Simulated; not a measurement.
## 1T-SnSTe monolayer in a perpendicular field

Aim: how the 1T-SnSTe monolayer screens a field along its normal, and what the field does to its bands. A positive field points along +c.

Program: an electronic-structure code. Level of theory: plane-wave DFT, PBE-D3(BJ), built-in PAW (set soft_1); PAW set soft_1. Results are calculated unless marked as measured.

## Step 1: The structure

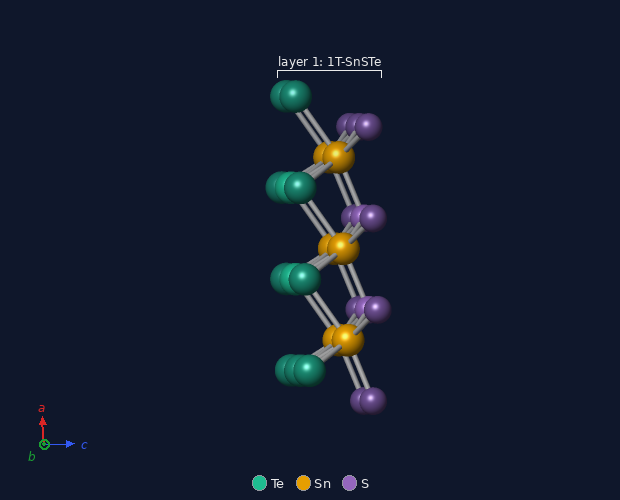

Start, viewed from the side, with the c axis across the page; tellurium teal, tin orange, sulfur purple. 2×1×1 cells are drawn. Some periodic images of atoms are drawn too.

The cell holds 3 atoms: 1 Te, 1 Sn and 1 S. Its edges and angles: a = 3.742 Å, b = 3.742 Å, c = 35.831 Å, α = 90.0°, β = 90.0°, γ = 120.0°. Vacuum lies along c.

## Step 2: Relaxation

The starting cell is a guess, so the in-plane lattice and the atoms are relaxed first, with the slab cut off from its images along the normal.

File input.yaml:

```yaml
crystal:
  lattice:
    - [3.7422765, 0.0, 0.0]
    - [-1.87113825, 3.240906517, 0.0]
    - [0.0, 0.0, 35.8305228466]
  atoms:
    - { symbol: Te, position: [0.6666666667, 0.3333333333, 0.4660830675] }
    - { symbol: Sn, position: [0.0, 0.0, 0.5089542158] }
    - { symbol: S, position: [0.3333333333, 0.6666666667, 0.5339169325] }
  periodic: [true, true, false]
kpoints:
  mp_grid: { grid: [12, 12, 1] }
hamiltonian:
  xc: pbe
  dispersion: d3bj
  pseudopotentials: { kind: paw, paw: { folder: soft_1 } }
scf:
  occupations: { method: fermi_dirac, width: 0.05 }
  convergence: { dr2_threshold: 1.0e-09 }
relax:
  f_tol: 0.004
  max_steps: 90
  cell: {}
output:
  write_potential: true
  write_density: true
  volumetric_format: npy
```

The run is started by

```bash
> dft run input.yaml --threads 2 --pin off --max-ram 3072MiB --backend cpu --events-out ev --progress --plain --runs-dir out
```

Numbers of over 12 decimals in the logs are rounded to 6 here.

Output:

```text
Warning: relax.cell: scf.convergence.dr2_threshold = 1e-9 eV is looser than the 1.9415226538e-10 eV advised for a relaxation that steers and ends on the stress (1e-10 eV for each atom of the cell: 3, times the square of relax.cell.stress_2d_tol = 0.05 N/m over 12.4 Å (the atoms' height at the walk's start and 5 Å past either face), 4.022e-2 GPa, over a crystal's default 0.05). What an SCF threshold leaves in a stress goes as its square root, and in the free energy as the threshold itself, and one threshold admits the most on a small cell: [figures from the program's tests cut] Set scf.convergence.dr2_threshold to 1.9415226538e-10 eV or tighter. [rest of the remark cut]
Engine: dft, aarch64-unknown-linux-gnu
Pseudopotentials: kind: paw
Pseudopotential: Te, paw, valence charge 16, recommended cutoff 420 eV (normal), soft_1/Te.paw
Pseudopotential: Sn, paw, valence charge 14, recommended cutoff 420 eV (normal), soft_1/Sn.paw
Pseudopotential: S, paw, valence charge 6, recommended cutoff 420 eV (normal), soft_1/S.paw
Functional definition: PBE
  parameter kappa = 0.804
  parameter beta = 0.066725
  exchange = pbe_x(kappa = kappa, mu = beta*pi^2/3)
  correlation = pbe_c(beta = beta)
Crystal: 3 atoms, lattice volume = 434.566 Å³
Basis set: ecut = 420 eV, 8519 PW (Γ), exchange–correlation on 54×54×480 points (8 copies of the dense FFT grid, shifted against one another)
Bands: 22, of which v1, the nominal top of the filled ones, is band 18 counted from 1 (17 counted from 0)
Symmetry: 6 space group operations
Space group: P3m1 (ITA 156), of the structure as read, at distance tolerance 7.6e-5 Å
k-points: 19 of 144 (time reversal used)
Non-local potential: Te, projectors of the file, l = 0: 2, l = 1: 2, l = 2: 2, l = 3: 1
Non-local potential: Sn, projectors of the file, l = 0: 2, l = 1: 2, l = 2: 2, l = 3: 1
Non-local potential: S, projectors of the file, l = 0: 2, l = 1: 2, l = 2: 1
PAW form: soft (Blöchl's): semilocal exchange-correlation on the pseudo side does not see the compensation charge
PAW one-centre angular grid: Te, 590 points (default); XC on 64 Gauss nodes
PAW one-centre angular grid: Sn, 590 points (default); XC on 64 Gauss nodes
PAW one-centre angular grid: S, 110 points (default); XC on 64 Gauss nodes
Initial density: superposition of atomic densities (neutral atoms: chi_scale 0, normalization atom)
Initial wavefunctions: pseudopotential atomic-orbital guess
Functional: x = pbe(κ = 0.804, μ = 0.219515), c = pbe(β = 0.066725)
SCF iter   1: F=—  HF=-13905.496558 eV  |F-HF|=—  |Δ(HF+E_count)|=         —  Δρ=1.65e-2  dr2=1.59e0  ethr=3.10e-3  ⟨swp⟩=21.6  Hψ=4298  notcnv=0
preconditioner: auto → Resta (q_TF=auto, 1.801 Å⁻¹)  ε∞=1.5  [insulator: Δε(μ)=0.868 eV  Ē_g=10.393 eV  σ=0.050 eV  W_gap=1.00  n_scr=20 (ndim 8)  ℏωp=7.1 eV  f_vac=0.809  D(μ)=0.00/eV (n_scr^D=0)  ε∞_Penn≈1.5  vacuum switching on, ρ_ref=7.8e-3 e/Å³]
SCF iter   2: F=—  HF=-13905.014324 eV  |F-HF|=—  |Δ(HF+E_count)|=   4.82e-1  Δρ=6.38e-3  dr2=1.09e-1  ethr=3.10e-3  ⟨swp⟩=4.5  Hψ=1114  notcnv=0
SCF iter   3: F=—  HF=-13905.015449 eV  |F-HF|=—  |Δ(HF+E_count)|=   1.12e-3  Δρ=2.44e-3  dr2=1.50e-2  ethr=3.03e-4  ⟨swp⟩=3.9  Hψ=864  notcnv=0
SCF iter   4: F=—  HF=-13905.017666 eV  |F-HF|=—  |Δ(HF+E_count)|=   2.22e-3  Δρ=5.36e-4  dr2=7.51e-3  ethr=4.17e-5  ⟨swp⟩=4.3  Hψ=1133  notcnv=0
SCF iter   5: F=—  HF=-13905.016968 eV  |F-HF|=—  |Δ(HF+E_count)|=   6.99e-4  Δρ=2.83e-4  dr2=3.23e-3  ethr=2.09e-5  ⟨swp⟩=3.7  Hψ=795  notcnv=0
SCF iter   6: F=—  HF=-13905.016639 eV  |F-HF|=—  |Δ(HF+E_count)|=   3.29e-4  Δρ=1.28e-4  dr2=1.83e-4  ethr=8.98e-6  ⟨swp⟩=2.2  Hψ=502  notcnv=0
SCF iter   7: F=—  HF=-13905.016644 eV  |F-HF|=—  |Δ(HF+E_count)|=   5.65e-6  Δρ=3.17e-5  dr2=8.48e-6  ethr=5.08e-7  ⟨swp⟩=3.7  Hψ=975  notcnv=0
SCF iter   8: F=—  HF=-13905.016651 eV  |F-HF|=—  |Δ(HF+E_count)|=   7.23e-6  Δρ=9.16e-6  dr2=4.28e-7  ethr=2.36e-8  ⟨swp⟩=3.5  Hψ=875  notcnv=0
SCF iter   9: F=—  HF=-13905.016678 eV  |F-HF|=—  |Δ(HF+E_count)|=   2.63e-5  Δρ=3.17e-6  dr2=1.14e-7  ethr=1.19e-9  ⟨swp⟩=3.6  Hψ=1025  notcnv=0
SCF iter  10: F=—  HF=-13905.016678 eV  |F-HF|=—  |Δ(HF+E_count)|=   2.15e-8  Δρ=1.23e-6  dr2=6.89e-9  ethr=3.15e-10  ⟨swp⟩=3.9  Hψ=976  notcnv=0
SCF iter  11: F=-13905.016678 eV  HF=-13905.016678 eV  |F-HF|=2.40e-10  |Δ(HF+E_count)|=  4.44e-10  Δρ=3.40e-7  dr2=7.24e-10  ethr=2.78e-12  ⟨swp⟩=14.6  Hψ=3786  notcnv=0
SCF 1 converged in 11 iterations: F = -13905.016678 eV  dr2 = 7.24e-10
  greatest PAW one-centre occupation: 0.998 electrons in one spin orbital (limit 2), on the Te atom at site 0 (counted from 0), in its partial waves of l = 2
relax step   1: F+E_penalty+E_count = -13905.01667766 eV  Δ(F+E_penalty+E_count) = +0.000e0 eV  max|allowed force component| = 5.597e0 eV/Å  Δτ_max = 0.0000 Å  P = +20.491 N/m  Ω = 434.566 Å³  fix = [c, alpha, beta]  reactions: c +0.000 N/m  (11 SCF iters, accepted)
Crystal: 3 atoms, lattice volume = 442.849 Å³
Basis set: ecut = 420 eV, 8711 PW (Γ), exchange–correlation on 54×54×480 points (8 copies of the dense FFT grid, shifted against one another)
Initial density: handed on by an earlier stage of this run
Initial wavefunctions: those handed on with the density
iter 1 solved again at ethr=3.29e-4 eV; its pass at ethr=3.10e-3 eV (dr2=1.19e-1 eV) is discarded
SCF iter   1: F=—  HF=-13906.768609 eV  |F-HF|=—  |Δ(HF+E_count)|=         —  Δρ=4.34e-3  dr2=1.17e-1  ethr=3.29e-4  ⟨swp⟩=2.6  Hψ=3978  notcnv=0
preconditioner: auto → LDOS  [metal: Δε(μ)=0.127 eV  Ē_g=9.510 eV  σ=0.050 eV  W_gap=0.45  n_scr=20 (ndim 8)  ℏωp=7.1 eV  f_vac=0.804  D(μ)=1.10/eV (n_scr^D=6)  β→1.0]
SCF iter   2: F=—  HF=-13906.776046 eV  |F-HF|=—  |Δ(HF+E_count)|=   7.44e-3  Δρ=2.94e-3  dr2=1.00e-1  ethr=3.25e-4  ⟨swp⟩=6.0  Hψ=1333  notcnv=0
SCF iter   3: F=—  HF=-13906.747474 eV  |F-HF|=—  |Δ(HF+E_count)|=   2.86e-2  Δρ=5.61e-4  dr2=2.07e-3  ethr=2.79e-4  ⟨swp⟩=4.7  Hψ=935  notcnv=0
SCF iter   4: F=—  HF=-13906.747749 eV  |F-HF|=—  |Δ(HF+E_count)|=   2.76e-4  Δρ=1.70e-4  dr2=1.37e-4  ethr=5.74e-6  ⟨swp⟩=3.7  Hψ=993  notcnv=0
SCF iter   5: F=—  HF=-13906.747763 eV  |F-HF|=—  |Δ(HF+E_count)|=   1.32e-5  Δρ=7.57e-5  dr2=2.96e-5  ethr=3.81e-7  ⟨swp⟩=2.9  Hψ=863  notcnv=0
SCF iter   6: F=—  HF=-13906.747729 eV  |F-HF|=—  |Δ(HF+E_count)|=   3.40e-5  Δρ=1.74e-5  dr2=1.75e-6  ethr=8.22e-8  ⟨swp⟩=3.0  Hψ=888  notcnv=0
SCF iter   7: F=—  HF=-13906.747750 eV  |F-HF|=—  |Δ(HF+E_count)|=   2.12e-5  Δρ=6.56e-6  dr2=2.51e-7  ethr=4.85e-9  ⟨swp⟩=3.2  Hψ=690  notcnv=0
[...]
SCF iter   6: F=—  HF=-13907.493829 eV  |F-HF|=—  |Δ(HF+E_count)|=   7.19e-7  Δρ=9.89e-6  dr2=1.15e-6  ethr=1.95e-8  ⟨swp⟩=3.7  Hψ=901  notcnv=0
SCF iter   7: F=—  HF=-13907.493856 eV  |F-HF|=—  |Δ(HF+E_count)|=   2.66e-5  Δρ=3.25e-6  dr2=6.48e-8  ethr=3.20e-9  ⟨swp⟩=3.5  Hψ=1007  notcnv=0
SCF iter   8: F=—  HF=-13907.493856 eV  |F-HF|=—  |Δ(HF+E_count)|=   8.32e-8  Δρ=8.01e-7  dr2=4.50e-9  ethr=1.80e-10  ⟨swp⟩=3.4  Hψ=863  notcnv=0
SCF iter   9: F=-13907.493856 eV  HF=-13907.493856 eV  |F-HF|=1.87e-9  |Δ(HF+E_count)|=   3.63e-9  Δρ=2.49e-7  dr2=3.59e-10  ethr=2.78e-12  ⟨swp⟩=13.4  Hψ=3493  notcnv=0
SCF 3 converged in 9 iterations: F = -13907.493856 eV  dr2 = 3.59e-10
relax step   3: F+E_penalty+E_count = -13907.49385616 eV  Δ(F+E_penalty+E_count) = -7.461e-1 eV  max|allowed force component| = 1.194e0 eV/Å  Δτ_max = 0.1947 Å  P = +3.476 N/m  Ω = 443.762 Å³  energy of the carried Pulay correction = -2.420e-4 eV  fix = [c, alpha, beta]  reactions: c +0.000 N/m  (9 SCF iters, accepted)
[...]
relax step   4: F+E_penalty+E_count = -13907.59083701 eV  Δ(F+E_penalty+E_count) = -9.698e-2 eV  max|allowed force component| = 4.790e-1 eV/Å  Δτ_max = 0.2000 Å  P = +0.023 N/m  Ω = 445.767 Å³  energy of the carried Pulay correction = -2.940e-4 eV  fix = [c, alpha, beta]  reactions: c +0.000 N/m  (9 SCF iters, accepted)
[...]
relax step   5: F+E_penalty+E_count = -13907.61732614 eV  Δ(F+E_penalty+E_count) = -2.649e-2 eV  max|allowed force component| = 1.602e-1 eV/Å  Δτ_max = 0.1039 Å  P = +1.197 N/m  Ω = 446.616 Å³  energy of the carried Pulay correction = -3.160e-4 eV  fix = [c, alpha, beta]  reactions: c +0.000 N/m  (8 SCF iters, accepted)
[...]
relax step   6: F+E_penalty+E_count = -13907.62818212 eV  Δ(F+E_penalty+E_count) = -1.086e-2 eV  max|allowed force component| = 5.127e-2 eV/Å  Δτ_max = 0.0100 Å  P = +0.285 N/m  Ω = 454.795 Å³  energy of the carried Pulay correction = -5.257e-4 eV  fix = [c, alpha, beta]  reactions: c +0.000 N/m  (8 SCF iters, accepted)
[...]
relax step   7: F+E_penalty+E_count = -13907.62923121 eV  Δ(F+E_penalty+E_count) = -1.049e-3 eV  max|allowed force component| = 3.159e-2 eV/Å  Δτ_max = 0.0099 Å  P = +0.046 N/m  Ω = 458.418 Å³  energy of the carried Pulay correction = -6.173e-4 eV  fix = [c, alpha, beta]  reactions: c +0.000 N/m  (7 SCF iters, accepted)
[...]
relax step   8: F+E_penalty+E_count = -13907.62928373 eV  Δ(F+E_penalty+E_count) = -5.253e-5 eV  max|allowed force component| = 1.758e-3 eV/Å  Δτ_max = 0.0020 Å  P = -0.004 N/m  Ω = 459.005 Å³  energy of the carried Pulay correction = -6.321e-4 eV  fix = [c, alpha, beta]  reactions: c -0.000 N/m  (6 SCF iters, accepted)
Initial wavefunctions: pseudopotential atomic-orbital guess (no wavefunctions were taken with the density)
iter 1 solved again at ethr=3.47e-6 eV; its pass at ethr=3.10e-3 eV (dr2=1.25e-3 eV) is discarded
SCF iter   1: F=—  HF=-13907.629330 eV  |F-HF|=—  |Δ(HF+E_count)|=         —  Δρ=3.62e-5  dr2=5.38e-7  ethr=3.47e-6  ⟨swp⟩=4.7  Hψ=5267  notcnv=0
eigensolver tolerance schedule: the retry pair's looser diagonalisation over-reported the residual by 2320.47 of it (diagonalisation noise at an unbounded share of the residual, at the tolerance the schedule requests for it); recorded, not acted on — ethr = c·dr2/N_el stays at c = 1.0e-1
preconditioner: auto → LDOS  [metal: Δε(μ)=0.107 eV  Ē_g=8.680 eV  σ=0.050 eV  W_gap=0.48  n_scr=20 (ndim 8)  ℏωp=6.9 eV  f_vac=0.793  D(μ)=1.26/eV (n_scr^D=8)  β→1.0]
SCF iter   2: F=—  HF=-13907.629776 eV  |F-HF|=—  |Δ(HF+E_count)|=   4.46e-4  Δρ=8.68e-6  dr2=2.57e-7  ethr=1.49e-9  ⟨swp⟩=5.3  Hψ=1449  notcnv=0
SCF iter   3: F=—  HF=-13907.629770 eV  |F-HF|=—  |Δ(HF+E_count)|=   5.88e-6  Δρ=1.97e-6  dr2=8.53e-9  ethr=7.13e-10  ⟨swp⟩=2.1  Hψ=764  notcnv=0
SCF iter   4: F=-13907.629776 eV  HF=-13907.629775 eV  |F-HF|=2.24e-7  |Δ(HF+E_count)|=   5.49e-6  Δρ=3.20e-7  dr2=6.32e-10  ethr=2.78e-12  ⟨swp⟩=15.5  Hψ=4376  notcnv=0
SCF 9 converged in 4 iterations: F = -13907.629776 eV  dr2 = 6.32e-10
relax step   9: F+E_penalty+E_count = -13907.62977556 eV  Δ(F+E_penalty+E_count) = -4.918e-4 eV  max|allowed force component| = 1.702e-3 eV/Å  Δτ_max = 0.0000 Å  P = -0.008 N/m  Ω = 459.005 Å³  fix = [c, alpha, beta]  reactions: c -0.000 N/m  stress off target by 8.00e-3 N/m on what of the cell is left free  SCF on the basis re-selected at this cell (its energy is not comparable with the rows above)  (4 SCF iters)
basis re-selected at this cell: Δ(F+E_penalty+E_count) = -4.918e-4 eV, ΔP = -0.004 N/m vs the last step (what re-selecting the basis moved, of the pressure what is left beyond the Pulay correction that the steps carried, after the strain that the cell walked since its last selection, with what the two solves' SCF thresholds leave and, on support functions, any second-order correction that the steps lacked; it is no m [...]
WARN: The input density's exchange-correlation potential varies sharply where the density is thin. Do not read a vacuum level from v_tot or v_xc, or from such a field of the output density. On a cell that repeats whose density bears no net charge and no dipole along the vacuum's axis use v_es (v_loc + v_h of the components); under efield.dipole_correction with no amplitude use v_es + v_field, which holds any external [...]
SCF converged after 4 iterations
Free energy (F): -13907.629776 eV
Harris-Foulkes:  -13907.629775 eV  (|F-HF|=2.24e-7)
Internal energy: -13907.619475 eV  (E = F + TS)
E sigma→0 (E₀):  -13907.624625 eV
Entropy (-TS):   -0.010301 eV (-3.434 meV/atom)
Fermi energy:    -5.111832 eV
--- Per-component energies (eV) ---
  E_band       = -855.018136
  E_kinetic    = 444.521463
  E_local      = -70472.036327  (includes V_loc(G=0)·N_el)
  E_nonlocal   = 245.444294
  E_hartree    = 34960.550167
  E_xc         = -335.666178
  E_vxc        = -262.862372  (∫ρ·V_xc dr)
  E_paw        = -9650.633000  (= ΣΔE_a)
  E_vpaw       = -731.186905  (= ΣTr[D̂ρ^β])
  E_aug_tail   = 0.000389  (compensation charges beyond the density's cutoff)
  E_ewald      = 30900.992114
  E_disp       = -0.792396  (pairwise vdW)
  E_smearing   = -0.010301  (= −TS)
  E_closure    = -0.000000  (closes the sum)
  Σ components = -13907.629776   (vs F -13907.629776, Δ=0.00e0)
--- Forces (eV/Å), atoms counted from 1 ---
  atom   1  Te     0.00000000     0.00000000     0.00134951
  atom   2  Sn     0.00000000     0.00000000    -0.00170215
  atom   3  S      0.00000000     0.00000000     0.00035137
  max |Σ_I F_I| component: 1.26e-6 eV/Å
--- 2D stress c σ (N/m, compression-positive) ---
       -0.007998      -0.000000       0.000000
       -0.000000      -0.007998       0.000000
        0.000000       0.000000      -0.000000
  P = ½ c Tr σ = -0.0080 N/m
--- Band table (eV; the first three rows and the last of 19) ---
  k-point 0: bands = [... 14 lower, -7.0325, -7.0325, -4.8292, -4.8292, -4.6004, -2.1058, -1.4206, -1.4206]
  k-point 1: bands = [... 14 lower, -7.1844, -7.1337, -5.4810, -4.9219, -4.2392, -1.8813, -1.4524, -1.2638]
  k-point 2: bands = [... 14 lower, -7.3893, -7.1206, -6.5323, -5.1459, -3.9411, -2.1096, -0.9147, -0.8969]
  k-point 18: bands = [... 14 lower, -9.2345, -9.1485, -7.0482, -6.5765, -4.5395, -1.3762, -0.7835, -0.1004]
  the weakly bound empty levels are not read free of the cell's end (no_gap_told)
--- Relaxed structure (8 steps of the walk, 8 accepted, 1 SCFs on fresh bases) ---
  F+E_penalty+E_count = -13907.62977556 eV   max|allowed force component| = 1.702e-3 eV/Å   (the final SCF, on the basis selected at the relaxed cell)
  cell:  # Å, volume = 459.0048 Å³
    - [3.846066, 7.681963955481704e-18, 0]
    - [-1.923033, 3.330791, 0]
    - [0, 0, 35.8305228466]
  atoms:
    - { symbol: Te, position: [0.666667, 0.333333, 0.454235] }
    - { symbol: Sn, position: [-1.0527891118994116e-18, 0, 0.507469] }
    - { symbol: S, position: [0.333333, 0.666667, 0.547250] }
```

Wall time 91 s (2 threads of Arm Neoverse V1, shared host); peak memory 0.67 GiB; 3 min of CPU time.

Step by step:

| step | energy less that of the first step (eV) | largest force component (eV/Å) | volume (Å³) |
| --- | --- | --- | --- |
| 1 | 0.0000 | 5.5967 | 434.57 |
| 2 | -1.7311 | 3.6607 | 442.85 |
| 3 | -2.4772 | 1.1941 | 443.76 |
| 4 | -2.5742 | 0.4790 | 445.77 |
| 5 | -2.6006 | 0.1602 | 446.62 |
| 6 | -2.6115 | 0.0513 | 454.80 |
| 7 | -2.6126 | 0.0316 | 458.42 |
| 8 | -2.6126 | 0.0018 | 459.00 |
| 9* | -2.6131 | 0.0017 | 459.00 |

Relaxation steps marked * repeat the geometry before them on a plane-wave basis chosen anew for their cell, so energy and pressure can jump there.

The run keeps the 6 symmetry operations that it works with, so distortions that break them were not tested.

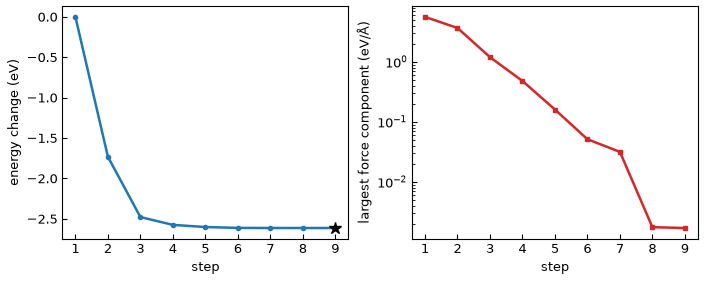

Energy and largest force along the relaxation. Stars mark steps on a basis chosen anew.

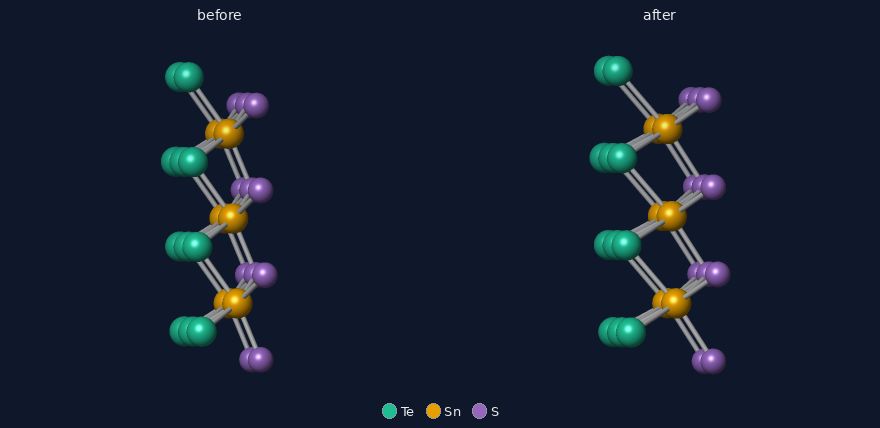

The structure before and after the relaxation, drawn at the same scale.

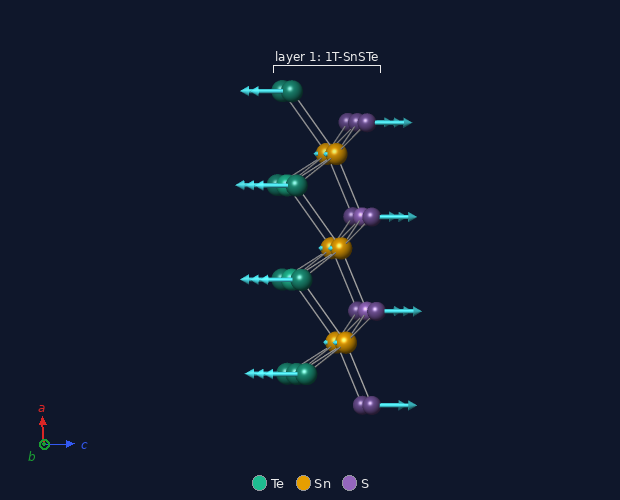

Displacements in the relaxation, exaggerated, measured against the changing cell; the longest in the cell stands for 0.48 Å. 2×1×1 cells are drawn. Some periodic images of atoms are drawn too.

| cell as run | before | after | change |
| --- | --- | --- | --- |
| a (Å) | 3.742 | 3.846 | +2.8 % |
| b (Å) | 3.742 | 3.846 | +2.8 % |

The atoms that moved most (Å, along periodic axes as changes of fractional coordinates times the final cell, across vacuum about the mean position):

| atom | dx | dy | dz | length |
| --- | --- | --- | --- | --- |
| S3 | 0.000 | 0.000 | 0.478 | 0.478 |
| Te1 | 0.000 | 0.000 | -0.425 | 0.425 |
| Sn2 | 0.000 | 0.000 | -0.053 | 0.053 |

Final coordinates:

```xyz
3
Lattice="3.8461 0.0000 0.0000 -1.9230 3.3308 0.0000 0.0000 0.0000 35.8305" Properties=species:S:1:pos:R:3
Te    1.9230    1.1103   16.2755
Sn    0.0000    0.0000   18.1829
S     0.0000    2.2205   19.6083
```

This step gave:

| Quantity | Value |
| --- | --- |
| energy at zero smearing | -13907.6246 eV |

The lattice constant a goes from 3.742 to 3.846 Å.

[end of part 1 of 2]

[Logs are printed without paths, hosts, clocks, repeated set-up lines and the standing remarks that a program may print on its own settings, such as how far it seeks lower states.]

[Hosts, paths, dates, database ids (printed as entryN), source tags and the programs' standing remarks are cut or masked in the printed files.]

[Maps of the electrostatic potential energy from the program leave out the sawtooth potential of an applied field or a dipole correction, so their vacuum need not be flat; planar profiles and work functions include it.]
